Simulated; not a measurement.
# ClNSi: what the fields show

```json
{"atom": "N", "x (Å)": "1.1921", "y (Å)": "0.9764", "z (Å)": "0.7618"}
{"atom": "Si", "x (Å)": "0.1064", "y (Å)": "0.0870", "z (Å)": "0.0680"}
{"atom": "Cl", "x (Å)": "-1.2985", "y (Å)": "-1.0634", "z (Å)": "-0.8298"}
```

The calculation used RKS PBE0/def2-SVP.

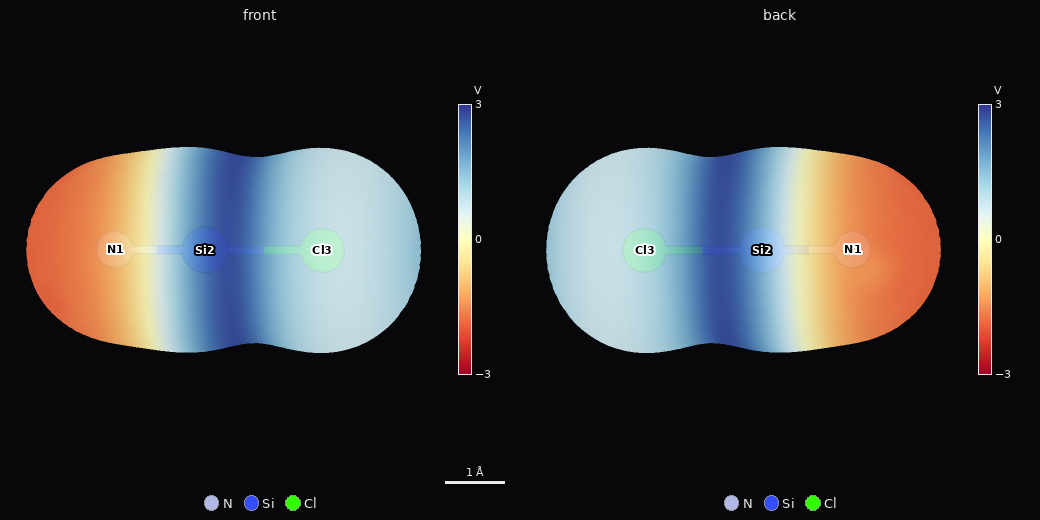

Figure 1. The molecular electrostatic potential painted on the density surface at 0.004 e/bohr³, seen from the front and from behind; red is negative and blue positive.

### Which sites attract a positive test charge, and which a negative one?

A positive charge is drawn to the negative regions and a negative charge to the positive ones. The most negative region (about −1.8 V) lies over N1, the most positive (about +2.8 V) over Si2. Cl3 shows a σ-hole: about +1.4 V at the tip opposite its bond, against about +0.8 V on its flanks. N1 is a likely acceptor of a hydrogen bond.

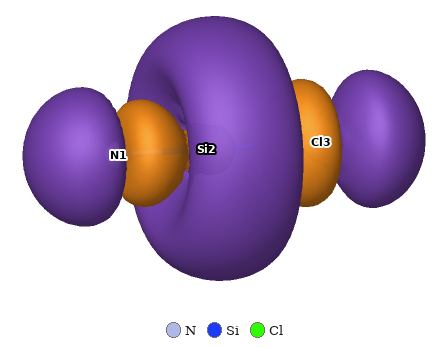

Figure 2. The LUMO at ±0.06 Å⁻³ᐟ² (orange and purple are the two phases), seen from one side.

### What is the character of this orbital?

By Hirshfeld shares it lies mainly on Si2 (about 55 %), N1 (about 25 %) and Cl3 (about 20 %); it is of σ type. Its energy is −3.20 eV.

Timing: the PBE0/def2-SVP relaxation behind this (3 atoms in its input) took 5.1 s on one thread of Arm Neoverse V1. Launch command: `dft run input.yaml --threads 1 --pin off --max-ram 2048MiB --backend cpu --events-out ev --progress --plain --runs-dir out`. The host was shared, and the program was a development build.
